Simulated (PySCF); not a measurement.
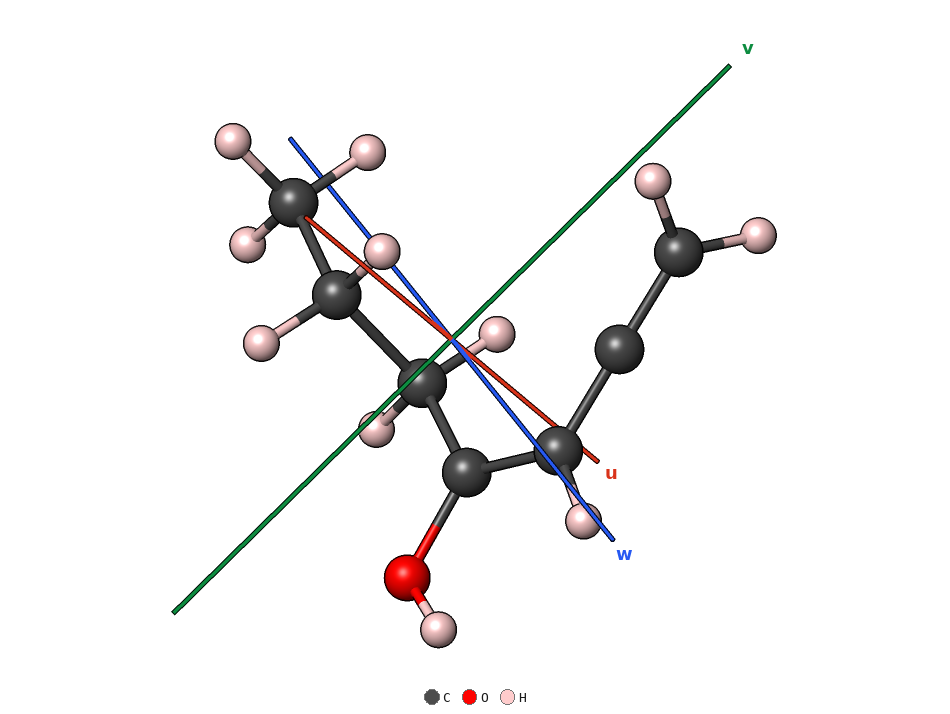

The lines u, v and w are the principal axes of the g tensor. State: neutral, doublet. Computed geometry: GFN2-xTB optimisation. No frequency run is at hand to confirm it as a minimum. Level of theory: UKS B3LYP, pcH-1 on C H O, non-relativistic, mean-field spin-orbit, GIAO (PySCF 2.14.0).

**Along which axis does g lie farthest from the free-electron value?**

Along w: the shift is 1478 ppm.

Give the principal values and shifts.

```
axis        g  shift (ppm)
   u  2.00212         −200
   v  2.00224          −77
   w  2.00380         1478
```

Timing: the PySCF run behind this (19 atoms in its input) took 99 s on one thread of Arm Neoverse V1, with a peak memory of 1 GiB. The host was shared, so the time is rough.
